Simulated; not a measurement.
```sh
dft run in.yaml --threads 2 --pin off --events-out ev --progress --plain --max-ram 4352MiB
```

```yaml
crystal:
  periodic: [false, false, false]
  atoms:
    - {symbol: F, position_ang: [0.054271, 0.162873, 1.794142]}
    - {symbol: Al, position_ang: [0.849463, -0.429308, 0.406415]}
    - {symbol: F, position_ang: [-0.209518, 1.522241, -0.215186]}
    - {symbol: Al, position_ang: [0.730623, -1.855694, -1.807413]}
    - {symbol: H, position_ang: [-0.527477, -1.341536, -0.591535]}
    - {symbol: H, position_ang: [-0.485812, 1.472295, 0.684809]}
basis:
  gaussian: {orbitals: def2-TZVPP}
correlation: {method: ccsd_t}
```

Work out the structure from the coordinates.

The species is Al₂F₂H₂. Judged by distances it falls into 2 fragments: Al2FH, HF. This geometry has C1 symmetry. Coordination: 1 Al bent.

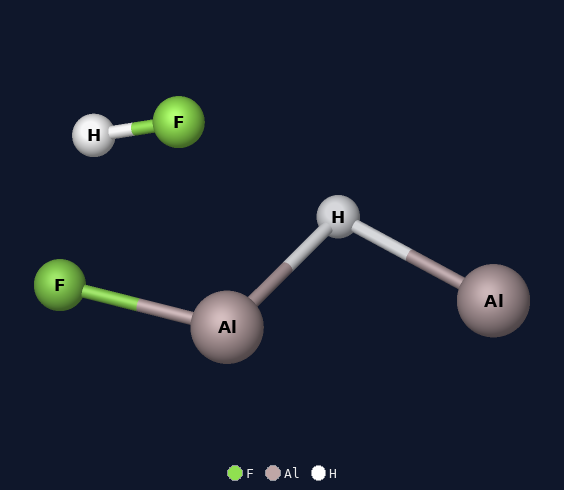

The CCSD(T)/def2-TZVPP run behind this (6 atoms in its input) needed 32 s (wall time) on 2 threads of Arm Neoverse V2. The host was shared, so the time is rough. The program was a development build.
